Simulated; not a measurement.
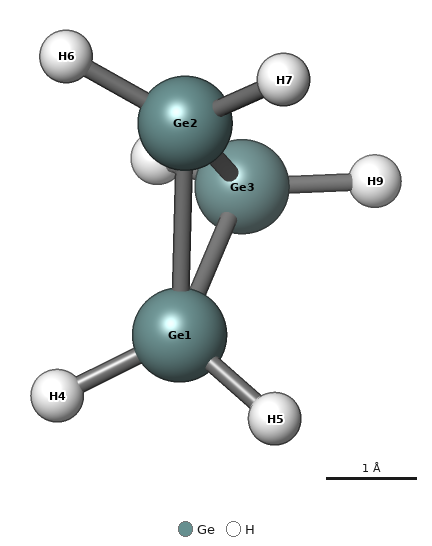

Figure 1. The structure as given in the input (ball-and-stick view, seen at an oblique angle; atoms are numbered from 1 in the order of the input). Sticks mark near contacts. Bond lengths as drawn: Ge–Ge 2.43 Å and Ge–H 1.53 Å.

# Ge3H6: one change and its effect

System: Ge3H6, SMILES [GeH2]1[GeH2][GeH2]1.
Method of run A: RKS wB97M-V/def2-SVP.

The geometry comes from this level: PBE0-D4/def2-TZVP. Text and figures count atoms from 1; the logs count them from 0 in places.

**Input, run A**
```yaml
crystal:
  periodic: [false, false, false]
  atoms:
    - {symbol: Ge, position_ang: [-0.982033, 0.315964, -0.953464]}
    - {symbol: Ge, position_ang: [1.283072, 0.563091, -0.100006]}
    - {symbol: Ge, position_ang: [-0.301034, -0.879099, 1.053512]}
    - {symbol: H, position_ang: [-1.196059, -0.481884, -2.244328]}
    - {symbol: H, position_ang: [-1.951291, 1.494609, -0.811924]}
    - {symbol: H, position_ang: [2.434344, -0.085178, -0.876548]}
    - {symbol: H, position_ang: [1.677835, 1.890545, 0.556293]}
    - {symbol: H, position_ang: [-0.104845, -2.396823, 0.971452]}
    - {symbol: H, position_ang: [-0.859979, -0.421215, 2.405033]}
basis:
  gaussian: {orbitals: def2-SVP}
hamiltonian: {xc: {name: wB97M-V}}
output: {orbitals: {seedname: orbitals}}
```

Hardware: 4 CPU threads, shared host.

**Output (run A)**
```
Functional definition: wB97M-V
  parameter omega = 0.3/bohr
  parameter cx = 0.15
  parameter cx01 = 1.007
  parameter cx10 = 0.259
  parameter css00 = 0.443
  parameter css04 = -1.437
  parameter css10 = -4.535
  parameter css20 = -3.390
  parameter css43 = 4.278
  parameter cos00 = 1.000
  parameter cos10 = 1.358
  parameter cos20 = 2.924
  parameter cos21 = -8.812
  parameter cos60 = -1.390
  parameter cos61 = 9.142
  parameter b = 6.0
  parameter c = 0.01
  gx(w, u) = 1 - cx + cx01*u + cx10*w
  gss(w, u) = css00 + css04*u^4 + css10*w + css20*w^2 + css43*w^4*u^3
  gos(w, u) = cos00 + cos10*w + (cos20 + cos21*u)*w^2 + (cos60 + cos61*u)*w^6
  exchange = spin_sum(e_x_unif_sr(omega)*gx(b97_w, b97_u_x)) + cx*exact_x_sr(omega) + exact_x_lr(omega)
  correlation = spin_sum(e_c_pw_mod_same_spin*gss(b97_w, b97_u_same))
      + integral(e_c_pw_mod_opposite_spin*gos(b97_w_opposite, b97_u_opposite)) + vv10(b, c)
1254 factors; integrals over basis functions are off by at most 1.5e-3 eV
354 factors; integrals over basis functions are off by at most 4.8e-6 eV
mean field evaluation 1: about -169619.9392 eV, gradient 2.0e1 eV
mean field evaluation 2: about -169620.2418 eV, gradient 1.7e1 eV
mean field evaluation 4: about -169620.4826 eV, gradient 1.4e-1 eV
mean field evaluation 8: about -169620.5107 eV, gradient 5.7e-3 eV
mean field -169620.51070701 eV, -6233.4387955712 hartree, gradient 6.7e-5 eV, S^2 0.000000; 0 other end points of the search recorded, 0 dependent functions left out
reference -169620.51075388 eV, -6233.4387972936 hartree; 51, 51 occupied and 75, 75 virtual orbitals, 1254 factors
Total energy: -169620.51075388 eV, -6233.4387972936 hartree
```

For run B the input was changed thus:
```diff
-  gaussian: {orbitals: def2-SVP}
+  gaussian: {orbitals: "def2-QZVPP.json"}
```

What does this change do to the results?

The total energy of run B is 575.2 kcal/mol lower, which measures the change of settings and not a stability. The LUMO goes from 1.55 to 0.97 eV. The basis functions go from 126 to 447.

**Output (run B)**
```
Functional definition: wB97M-V
  parameter omega = 0.3/bohr
  parameter cx = 0.15
  parameter cx01 = 1.007
  parameter cx10 = 0.259
  parameter css00 = 0.443
  parameter css04 = -1.437
  parameter css10 = -4.535
  parameter css20 = -3.390
  parameter css43 = 4.278
  parameter cos00 = 1.000
  parameter cos10 = 1.358
  parameter cos20 = 2.924
  parameter cos21 = -8.812
  parameter cos60 = -1.390
  parameter cos61 = 9.142
  parameter b = 6.0
  parameter c = 0.01
  gx(w, u) = 1 - cx + cx01*u + cx10*w
  gss(w, u) = css00 + css04*u^4 + css10*w + css20*w^2 + css43*w^4*u^3
  gos(w, u) = cos00 + cos10*w + (cos20 + cos21*u)*w^2 + (cos60 + cos61*u)*w^6
  exchange = spin_sum(e_x_unif_sr(omega)*gx(b97_w, b97_u_x)) + cx*exact_x_sr(omega) + exact_x_lr(omega)
  correlation = spin_sum(e_c_pw_mod_same_spin*gss(b97_w, b97_u_same))
      + integral(e_c_pw_mod_opposite_spin*gos(b97_w_opposite, b97_u_opposite)) + vv10(b, c)
2004 factors; their error is unknown
395 factors; integrals over basis functions are off by at most 6.7e-6 eV
mean field evaluation 1: about -169644.6031 eV, gradient 2.4e1 eV
mean field evaluation 2: about -169644.9495 eV, gradient 2.3e1 eV
mean field evaluation 4: about -169645.2083 eV, gradient 6.8e-1 eV
mean field evaluation 8: about -169645.4543 eV, gradient 4.9e-1 eV
mean field evaluation 16: about -169645.4544 eV, gradient 5.8e-5 eV
mean field -169645.45435823 eV, -6234.3554578461 hartree, gradient 5.8e-5 eV, S^2 0.000000; 0 other end points of the search recorded, 0 dependent functions left out
reference -169645.45442761 eV, -6234.3554603955 hartree; 51, 51 occupied and 396, 396 virtual orbitals, 2004 factors
Total energy: -169645.45442761 eV, -6234.3554603955 hartree
```

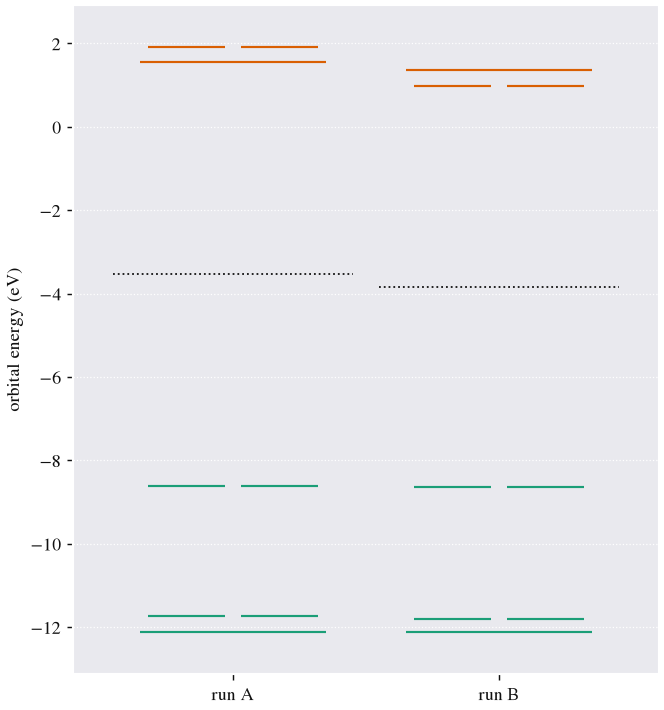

Figure 2. The five highest filled and three lowest empty orbital energies of the two runs; the dotted lines part filled from empty levels. The HOMO–LUMO gap is 10.17 eV in run A and 9.62 eV in run B.

**The two runs side by side**

| quantity | run A | run B |
| --- | --- | --- |
| outcome | converged | converged |
| total energy (hartree) | −6233.438797 | −6234.355460 |
| HOMO (eV) | −8.62 | −8.65 |
| LUMO (eV) | 1.55 | 0.97 |
| basis functions | 126 | 447 |
| wall time (shared host) | 4 s | 17 s |
